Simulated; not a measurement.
Geometry relaxation of Al

System: Al (P6₃/mmc, 2 atoms in the cell).
Method: DFT, PBE, PAW with the program's default frozen-core files, scalar-relativistic, no spin polarisation.

Its volume is 0.95 times that of the source entry. It belongs to a series of runs on one base structure; here: shape and atoms relaxed at 0.95 of the volume.

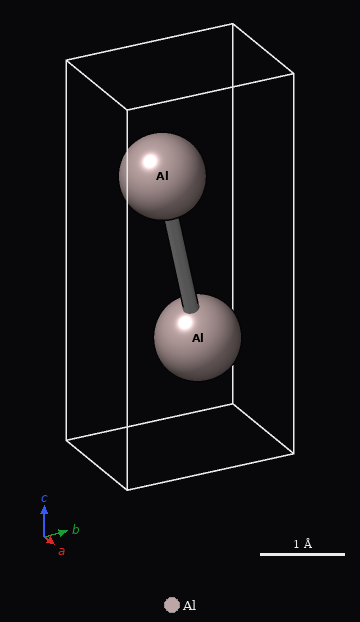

Figure 1. The input geometry (ball-and-stick view of the cell of the calculation, seen slightly off an axis). Near neighbours in the crystal (not all of them lie inside the picture): Al has 12 Al at 2.81 to 2.83 Å.

## Input file
```yaml
crystal:
  lattice:
    - [2.8065226027, 0.0, 0.0]
    - [-1.4032613014, 2.4305198702, 0.0]
    - [0.0, 0.0, 4.6385297952]
  atoms:
    - { symbol: Al, position: [0.3333333333, 0.6666666667, 0.25] }
    - { symbol: Al, position: [0.6666666667, 0.3333333333, 0.75] }
kpoints:
  mp_grid: { grid: [15, 15, 8] }
scf:
  occupations: { method: fermi_dirac, width: 0.08 }
hamiltonian:
  xc: pbe
  pseudopotentials: { kind: paw }
output:
  forces: true
  stress: true
  write_density: true
  write_potential: true
  elf: true
  volumetric_format: npy
relax:
  f_tol: 0.005
  max_steps: 30
  cell: { stress_tol: 0.04, fix: [volume] }
```

Hardware: 1 thread of Arm Neoverse V2, 112 GiB of memory available, shared host.

Launch command:
```bash
dft run input.yaml --threads 1 --pin off --max-ram 2048MiB --backend cpu --events-out ev --progress --plain --runs-dir out
```

## The program's output
```
Engine: dft, aarch64-unknown-linux-gnu
Pseudopotentials: kind: paw
Pseudopotential: Al, paw, valence charge 3, recommended cutoff 420 eV (normal), Al.paw
Functional definition: PBE
  parameter kappa = 0.804
  parameter beta = 0.06672455060314922
  exchange = pbe_x(kappa = kappa, mu = beta*pi^2/3)
  correlation = pbe_c(beta = beta)
Crystal: 2 atoms, lattice volume = 31.641 Å³
Basis set: ecut = 420 eV, 627 PW (Γ), exchange–correlation on 40×40×64 points (8 copies of the dense FFT grid, shifted against one another)
Bands: 7, of which v1, the nominal top of the filled ones, is band 3 counted from 1 (2 counted from 0)
Symmetry: 24 space group operations
Space group: P63/mmc (ITA 194), of the structure as read, at distance tolerance 3.2e-5 Å
k-points: 135 of 1800
Non-local potential: Al, projectors of the file, l = 0: 2, l = 1: 2, l = 2: 1
PAW form: soft (Blöchl's): semilocal exchange-correlation on the pseudo side does not see the compensation charge
PAW one-centre angular grid: Al, 110 points (default); XC on 64 Gauss nodes
Initial density: superposition of atomic densities (neutral atoms: chi_scale 0, normalization atom), corrected by the library's trained network
Initial wavefunctions: pseudopotential atomic-orbital guess
Functional: x = pbe(κ = 0.804, μ = 0.2195149727645171), c = pbe(β = 0.06672455060314922)
SCF iter   1: F=—  HF=-1074.932346 eV  |F-HF|=—  |Δ(HF+E_count)|=         —  Δρ=2.10e-3  dr2=1.66e-3  ethr=1.77e-3  ⟨swp⟩=5.4  Hψ=7893  notcnv=0
preconditioner: auto → none  [metal: Δε(μ)=0.086 eV  Ē_g=9.227 eV  σ=0.080 eV  W_gap=0.26  n_scr=2 (ndim 8)  ℏωp=16.2 eV  f_vac=0.000  D(μ)=0.74/eV (n_scr^D=2)  sad-step TF]
SCF iter   2: F=—  HF=-1074.932122 eV  |F-HF|=—  |Δ(HF+E_count)|=   2.24e-4  Δρ=1.30e-3  dr2=6.53e-4  ethr=2.77e-5  ⟨swp⟩=1.0  Hψ=2030  notcnv=0
SCF iter   3: F=—  HF=-1074.931932 eV  |F-HF|=—  |Δ(HF+E_count)|=   1.90e-4  Δρ=4.39e-5  dr2=3.74e-7  ethr=1.09e-5  ⟨swp⟩=1.6  Hψ=1106  notcnv=0
SCF iter   4: F=—  HF=-1074.931970 eV  |F-HF|=—  |Δ(HF+E_count)|=   3.73e-5  Δρ=1.03e-5  dr2=1.68e-8  ethr=6.24e-9  ⟨swp⟩=2.0  Hψ=1350  notcnv=0
iter 5 did not close the SCF: its close was put off for the readings that it lacked (scf_convergence_deferred on its scf_iter line)
SCF iter   5: F=-1074.931970 eV  HF=-1074.931970 eV  |F-HF|=8.55e-11  |Δ(HF+E_count)|=   1.67e-8  Δρ=7.33e-7  dr2=1.89e-10  ethr=2.80e-10  ⟨swp⟩=2.0  Hψ=1343  notcnv=0
SCF iter   6: F=-1074.931970 eV  HF=-1074.931970 eV  |F-HF|=1.59e-12  |Δ(HF+E_count)|=  6.98e-11  Δρ=1.23e-7  dr2=1.89e-12  ethr=3.16e-12  ⟨swp⟩=3.5  Hψ=3489  notcnv=0
SCF 1 converged in 6 iterations: F = -1074.931970 eV  dr2 = 1.89e-12
  greatest PAW one-centre occupation: 0.454 electrons in one spin orbital (limit 2), on the Al atom at site 1 (counted from 0), in its partial waves of l = 0
relax step   1: F+E_penalty+E_count = -1074.93196960 eV  Δ(F+E_penalty+E_count) = +0.000e0 eV  max|allowed force component| = 3.469e-18 eV/Å  Δτ_max = 0.0000 Å  P = +4.286 GPa  Ω = 31.641 Å³  fix = [volume]  reactions: volume +4.286 GPa  (6 SCF iters, accepted)
Initial density: handed on by an earlier stage of this run
Initial wavefunctions: those handed on with the density
iter 1 solved again at ethr=1.72e-7 eV; its pass at ethr=3.10e-3 eV (dr2=1.03e-5 eV) is discarded
SCF iter   1: F=—  HF=-1074.932012 eV  |F-HF|=—  |Δ(HF+E_count)|=         —  Δρ=1.61e-4  dr2=1.01e-5  ethr=1.72e-7  ⟨swp⟩=1.8  Hψ=8331  notcnv=0
preconditioner: auto → none  [metal: Δε(μ)=0.101 eV  Ē_g=9.225 eV  σ=0.080 eV  W_gap=0.30  n_scr=2 (ndim 8)  ℏωp=16.2 eV  f_vac=0.000  D(μ)=0.72/eV (n_scr^D=2)]
SCF iter   2: F=—  HF=-1074.932049 eV  |F-HF|=—  |Δ(HF+E_count)|=   3.65e-5  Δρ=6.16e-5  dr2=1.46e-6  ethr=1.69e-7  ⟨swp⟩=1.0  Hψ=945  notcnv=0
SCF iter   3: F=-1074.932048 eV  HF=-1074.932048 eV  |F-HF|=2.60e-10  |Δ(HF+E_count)|=   4.54e-7  Δρ=2.21e-6  dr2=8.99e-10  ethr=2.68e-9  ⟨swp⟩=5.3  Hψ=4230  notcnv=0
SCF 2 converged in 3 iterations: F = -1074.932048 eV  dr2 = 8.99e-10
relax step   2: F+E_penalty+E_count = -1074.93204812 eV  Δ(F+E_penalty+E_count) = -7.852e-5 eV  max|allowed force component| = 1.677e-17 eV/Å  Δτ_max = 0.0000 Å  P = +4.275 GPa  Ω = 31.641 Å³  energy of the carried Pulay correction = -1.470e-6 eV  fix = [volume]  reactions: volume +4.275 GPa  (3 SCF iters, dr2 threshold 1.61e-7 eV, accepted)
Basis set: ecut = 420 eV, 615 PW (Γ), exchange–correlation on 40×40×64 points (8 copies of the dense FFT grid, shifted against one another)
iter 1 solved again at ethr=2.48e-8 eV; its pass at ethr=3.10e-3 eV (dr2=1.49e-6 eV) is discarded
SCF iter   1: F=—  HF=-1074.932014 eV  |F-HF|=—  |Δ(HF+E_count)|=         —  Δρ=6.13e-5  dr2=1.46e-6  ethr=2.48e-8  ⟨swp⟩=1.7  Hψ=8314  notcnv=0
preconditioner: auto → none  [metal: Δε(μ)=0.107 eV  Ē_g=9.224 eV  σ=0.080 eV  W_gap=0.32  n_scr=2 (ndim 8)  ℏωp=16.2 eV  f_vac=0.000  D(μ)=0.71/eV (n_scr^D=2)]
SCF iter   2: F=—  HF=-1074.932054 eV  |F-HF|=—  |Δ(HF+E_count)|=   3.98e-5  Δρ=2.28e-5  dr2=1.98e-7  ethr=2.44e-8  ⟨swp⟩=1.7  Hψ=1193  notcnv=0
SCF iter   3: F=-1074.932054 eV  HF=-1074.932054 eV  |F-HF|=2.61e-11  |Δ(HF+E_count)|=   6.02e-8  Δρ=1.23e-6  dr2=3.78e-10  ethr=2.00e-10  ⟨swp⟩=5.0  Hψ=4063  notcnv=0
SCF 3 converged in 3 iterations: F = -1074.932054 eV  dr2 = 3.78e-10
relax step   3: F+E_penalty+E_count = -1074.93205367 eV  Δ(F+E_penalty+E_count) = -5.544e-6 eV  max|allowed force component| = 2.313e-17 eV/Å  Δτ_max = 0.0000 Å  P = +4.272 GPa  Ω = 31.641 Å³  energy of the carried Pulay correction = -2.022e-6 eV  fix = [volume]  reactions: volume +4.272 GPa  (3 SCF iters, dr2 threshold 1.20e-8 eV, accepted)
Initial wavefunctions: pseudopotential atomic-orbital guess (no wavefunctions were taken with the density)
iter 1 solved again at ethr=2.21e-9 eV; its pass at ethr=3.10e-3 eV (dr2=1.32e-7 eV) is discarded
SCF iter   1: F=—  HF=-1074.932014 eV  |F-HF|=—  |Δ(HF+E_count)|=         —  Δρ=4.21e-6  dr2=2.62e-9  ethr=2.21e-9  ⟨swp⟩=3.2  Hψ=10867  notcnv=0
SCF iter   2: F=—  HF=-1074.932054 eV  |F-HF|=—  |Δ(HF+E_count)|=   4.02e-5  Δρ=1.71e-6  dr2=3.48e-10  ethr=4.36e-11  ⟨swp⟩=2.7  Hψ=1624  notcnv=0
SCF iter   3: F=—  HF=-1074.932054 eV  |F-HF|=—  |Δ(HF+E_count)|=  2.55e-10  Δρ=1.08e-6  dr2=1.22e-10  ethr=5.80e-12  ⟨swp⟩=1.0  Hψ=945  notcnv=0
SCF iter   4: F=-1074.932054 eV  HF=-1074.932054 eV  |F-HF|=4.55e-13  |Δ(HF+E_count)|=  2.03e-10  Δρ=1.58e-7  dr2=6.33e-12  ethr=1.00e-12  ⟨swp⟩=3.1  Hψ=3809  notcnv=0
SCF 4 converged in 4 iterations: F = -1074.932054 eV  dr2 = 6.33e-12
relax step   4: F+E_penalty+E_count = -1074.93205393 eV  Δ(F+E_penalty+E_count) = -2.599e-7 eV  max|allowed force component| = 3.123e-17 eV/Å  Δτ_max = 0.0000 Å  P = +4.272 GPa  Ω = 31.641 Å³  fix = [volume]  reactions: volume +4.272 GPa  stress off target by 9.65e-4 GPa on what of the cell is left free  SCF on the basis re-selected at this cell (its energy is not comparable with the rows above)  (4 SCF iters)
```

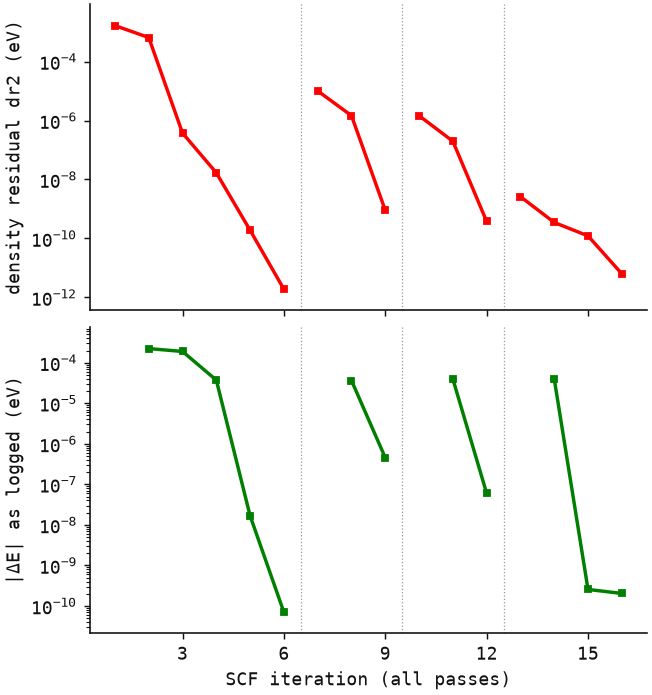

Figure 2. Convergence of the self-consistent field: density residual dr2 and size of the energy change against the SCF iteration. The dotted lines part the SCF passes of the relaxation: geometry steps, rejected trials and re-solves on a re-selected basis. The passes take 6, 3, 3 and 4 iterations.

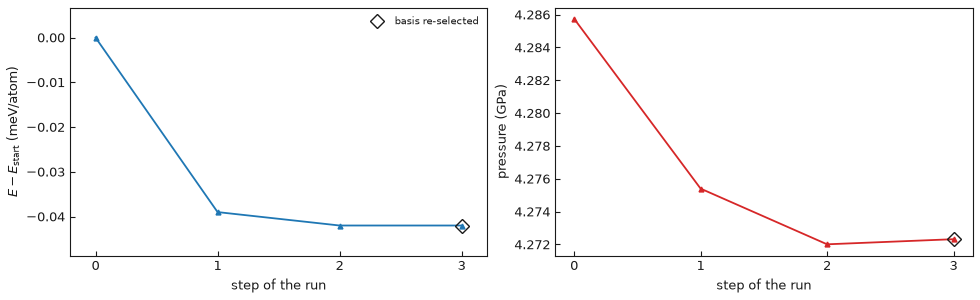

Figure 3. Progress of the relaxation, step by step (the first geometry is step 0 here and step 1 in the log). After 2 geometry steps the energy has fallen by next to nothing (0.0 meV per atom). All forces vanish by symmetry, so only the cell relaxes. Pressure: 4.29 GPa at the start and 4.27 GPa at the end. No atom moves by more than 0.005 Å relative to the cell. The space group stays P6_3/mmc (No. 194). A last SCF at the same geometry on a re-selected plane-wave basis shifts the energy by next to nothing (0.0 meV per atom). (Atoms are counted from 1 in the order of the input.)

```
basis re-selected at this cell: Δ(F+E_penalty+E_count) = -2.599e-7 eV, ΔP = +0.000 GPa vs the last step (what re-selecting the basis moved, of the pressure what is left beyond the Pulay correction that the steps carried, after the strain that the cell walked since its last selection, with what the two solves' SCF thresholds leave and, on support functions, any second-order correction that the steps lacked; it is no measure of the basis error at this ecutwfc). This SCF's stress stands 9.65e-4 GPa from its target on what of the cell is left free (relax.cell.stress_tol is 4.00e-2 GPa) and its largest allowed force component is 3.12e-17 eV/Å (relax.f_tol is 5.00e-3 eV/Å): within both
SCF converged after 4 iterations
Free energy (F): -1074.932054 eV
Harris-Foulkes:  -1074.932054 eV  (|F-HF|=4.55e-13)
Internal energy: -1074.916576 eV  (E = F + TS)
E sigma→0 (E₀):  -1074.924315 eV
Entropy (-TS):   -0.015478 eV (-7.739 meV/atom)
Fermi energy:    8.407283 eV
--- Per-component energies (eV) ---
  E_band       = 23.155074
  E_kinetic    = 46.782709
  E_local      = 21.084981  (includes V_loc(G=0)·N_el)
  E_nonlocal   = 20.944599
  E_hartree    = 0.212351
  E_xc         = -80.029425
  E_vxc        = -58.638091  (∫ρ·V_xc dr)
  E_paw        = -934.812867  (= ΣΔE_a)
  E_vpaw       = -7.443820  (= ΣTr[D̂ρ^β])
  E_aug_tail   = -0.000004  (compensation charges beyond the density's cutoff)
  E_ewald      = -149.098919
  E_smearing   = -0.015478  (= −TS)
  E_closure    = 0.000000  (closes the sum)
  Σ components = -1074.932054   (vs F -1074.932054, Δ=0.00e0)
--- Forces (eV/Å), atoms counted from 1 ---
  atom   1  Al     0.00000000     0.00000000    -0.00000000
  atom   2  Al    -0.00000000    -0.00000000     0.00000000
  max |Σ_I F_I| component: 2.31e-18 eV/Å
--- Stress (GPa, compression-positive) ---
        4.271837       0.000000       0.000000
       -0.000000       4.271837       0.000000
        0.000000       0.000000       4.273284
  P = ⅓ Tr σ = 4.2723 GPa (42.723 kbar)
--- Band table (eV; the first three rows and the last of 135) ---
  k-point 0: bands = ["-3.0346", "3.5868", "3.8411", "19.4379", "19.4379", "19.6597", "19.6597"]
  k-point 1: bands = ["-2.9267", "2.1547", "5.4618", "19.0744", "19.5174", "19.5174", "19.7480"]
  k-point 2: bands = ["-2.6036", "0.7972", "7.3848", "16.6482", "19.7526", "19.7526", "20.0051"]
  k-point 134: bands = ["5.9817", "5.9817", "6.7462", "6.7462", "7.5011", "7.5011", "18.7173"]
--- Relaxed structure (3 steps of the walk, 3 accepted, 1 SCFs on fresh bases) ---
  F+E_penalty+E_count = -1074.93205393 eV   max|allowed force component| = 3.123e-17 eV/Å   (the final SCF, on the basis selected at the relaxed cell)
  cell:  # Å, volume = 31.6408 Å³
    - [2.8097283836023133, 2.8900546890409523e-11, 0.0]
    - [-1.4048641918261853, 2.4332961579193415, 0.0]
    - [0.0, 0.0, 4.627951102023896]
  atoms:
    - { symbol: Al, position: [0.3333333333333334, 0.6666666666666667, 0.25000000000000006] }
    - { symbol: Al, position: [0.6666666666666667, 0.3333333333333333, 0.7500000000000001] }
```

## File rho_z.tsv
```
# z_ang	rho[e/angstrom^3]
# format = dft-planar-average/11
# lattice	2.809728384	0.000000000	0.000000000
# lattice	-1.404864192	2.433296158	0.000000000
# lattice	0.000000000	0.000000000	4.627951102
# sites	2
# site	13	-0.000000000	1.622197439	1.156987776
# site	13	1.404864192	0.811098719	3.470963327
0.000000	1.865800e-1
0.144623	1.878788e-1
0.289247	1.906448e-1
0.433870	1.925518e-1
0.578494	1.922178e-1
0.723117	1.903482e-1
0.867741	1.886190e-1
1.012364	1.877344e-1
1.156988	1.874834e-1
1.301611	1.877344e-1
1.446235	1.886190e-1
1.590858	1.903482e-1
1.735482	1.922178e-1
1.880105	1.925518e-1
2.024729	1.906448e-1
2.169352	1.878788e-1
2.313976	1.865800e-1
2.458599	1.878788e-1
2.603222	1.906448e-1
2.747846	1.925518e-1
2.892469	1.922178e-1
3.037093	1.903482e-1
3.181716	1.886190e-1
3.326340	1.877344e-1
3.470963	1.874834e-1
3.615587	1.877344e-1
3.760210	1.886190e-1
3.904834	1.903482e-1
4.049457	1.922178e-1
4.194081	1.925518e-1
4.338704	1.906448e-1
4.483328	1.878788e-1
```

## File v_z.tsv
```
# z_ang	v_es[eV]	v_tot[eV]
# format = dft-planar-average/11
# xc	pbe
# density_cutoff_ev	1680
# datasets	Al=:simpson_from_first_knot:soft
# lattice	2.809728384	0.000000000	0.000000000
# lattice	-1.404864192	2.433296158	0.000000000
# lattice	0.000000000	0.000000000	4.627951102
# sites	2
# site	13	-0.000000000	1.622197439	1.156987776
# site	13	1.404864192	0.811098719	3.470963327
0.000000	7.650090e0	-1.816102e0
0.144623	7.265436e0	-2.223326e0
0.289247	6.070831e0	-3.478928e0
0.433870	4.305826e0	-5.276305e0
0.578494	2.612074e0	-7.210938e0
0.723117	1.485107e0	-8.889746e0
0.867741	9.324524e-1	-9.976870e0
1.012364	7.077692e-1	-1.054107e1
1.156988	6.455884e-1	-1.071321e1
1.301611	7.077692e-1	-1.054107e1
1.446235	9.324524e-1	-9.976870e0
1.590858	1.485107e0	-8.889746e0
1.735482	2.612074e0	-7.210938e0
1.880105	4.305826e0	-5.276305e0
2.024729	6.070831e0	-3.478928e0
2.169352	7.265436e0	-2.223326e0
2.313976	7.650090e0	-1.816102e0
2.458599	7.265436e0	-2.223326e0
2.603222	6.070831e0	-3.478928e0
2.747846	4.305826e0	-5.276305e0
2.892469	2.612074e0	-7.210938e0
3.037093	1.485107e0	-8.889746e0
3.181716	9.324524e-1	-9.976870e0
3.326340	7.077692e-1	-1.054107e1
3.470963	6.455884e-1	-1.071321e1
3.615587	7.077692e-1	-1.054107e1
3.760210	9.324524e-1	-9.976870e0
3.904834	1.485107e0	-8.889746e0
4.049457	2.612074e0	-7.210938e0
4.194081	4.305826e0	-5.276305e0
4.338704	6.070831e0	-3.478928e0
4.483328	7.265436e0	-2.223326e0
```

## Trajectory as extended XYZ (Å, eV, eV/Å), 4 frames, from step=1 to step=4
```
2
Lattice="2.8065 0.0000 0.0000 -1.4033 2.4305 0.0000 0.0000 0.0000 4.6385" Properties=species:S:1:pos:R:3:forces:R:3 step=1 energy=-1074.93197 pressure_GPa=4.29
Al    0.0000    1.6203    1.1596    0.0000   0.0000   0.0000
Al    1.4033    0.8102    3.4789    0.0000   0.0000   0.0000
2
Lattice="2.8089 0.0000 0.0000 -1.4044 2.4325 0.0000 0.0000 0.0000 4.6308" Properties=species:S:1:pos:R:3:forces:R:3 step=2 energy=-1074.93205 pressure_GPa=4.28
Al    0.0000    1.6217    1.1577    0.0000   0.0000   0.0000
Al    1.4044    0.8108    3.4731    0.0000   0.0000   0.0000
2
Lattice="2.8097 0.0000 0.0000 -1.4049 2.4333 0.0000 0.0000 0.0000 4.6280" Properties=species:S:1:pos:R:3:forces:R:3 step=3 energy=-1074.93205 pressure_GPa=4.27
Al    0.0000    1.6222    1.1570    0.0000   0.0000   0.0000
Al    1.4049    0.8111    3.4710    0.0000   0.0000   0.0000
2
Lattice="2.8097 0.0000 0.0000 -1.4049 2.4333 0.0000 0.0000 0.0000 4.6280" Properties=species:S:1:pos:R:3:forces:R:3 step=4 energy=-1074.93205 pressure_GPa=4.27
Al    0.0000    1.6222    1.1570    0.0000   0.0000   0.0000
Al    1.4049    0.8111    3.4710    0.0000   0.0000   0.0000
```

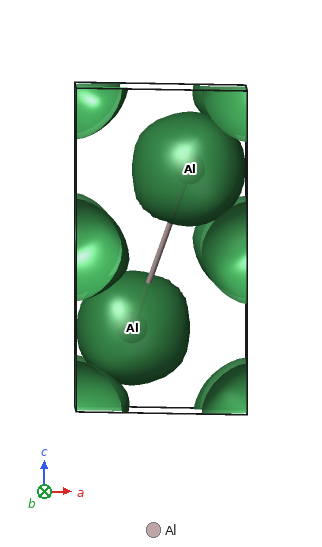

Figure 4. Isosurface of the ELF at 0.45 (green), seen at an oblique angle. Core shells and regions of very low density are left out. Sticks mark near contacts. The outline is the cell set on symmetry axes. Values along the shortest contacts: Al–Al (2.81 Å): the ELF is about 0.60 at the midpoint (nearly free electrons, as in a simple metal). The fields are those of the smooth PAW valence density.

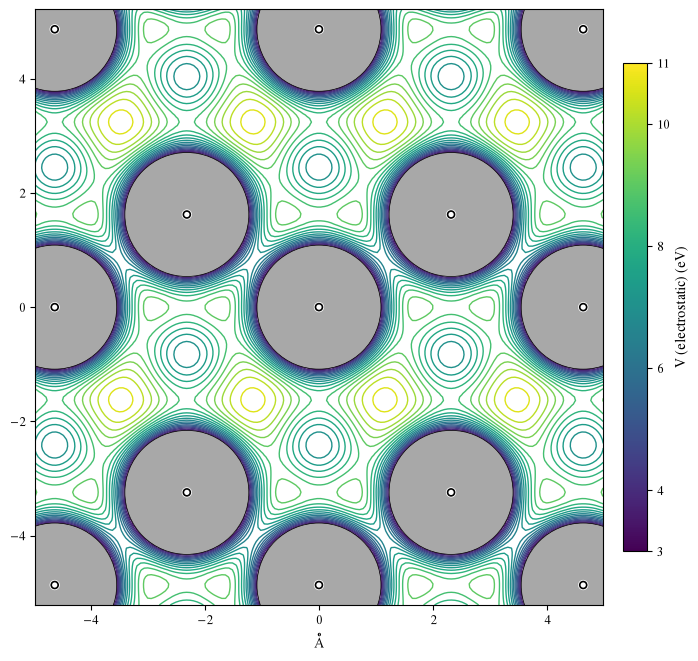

Figure 5. Electrostatic potential (local pseudopotential plus Hartree) felt by an electron on the (110) plane of the conventional cell. Circles mark the nuclei in the plane (Al). Grey discs, where drawn, cover atomic cores. The section cuts through Al sites. Outside the cores the potential energy rises away from the atoms and is highest about 2.0 Å from the nearest atoms; outside the discs it spans about 8 eV, and its zero is arbitrary.

## Key numbers

| quantity | value |
| --- | --- |
| outcome | converged |
| space group (tolerance 0.01 Å) | P6₃/mmc (194) |
| electrons treated | 6 |
| free energy | −1074.9321 eV |
| Fermi energy | 8.407 eV |
| pressure | 4.27 GPa |
| final volume | 31.64 Å³ |
| largest force (length of the vector) at the end | under 0.001 eV/Å |
| final cell | a = 2.810 Å, b = 2.810 Å, c = 4.628 Å, α = 90.00°, β = 90.00°, γ = 120.00° |
| wall time | 5.9 s |
| peak memory | 0.34 GiB |
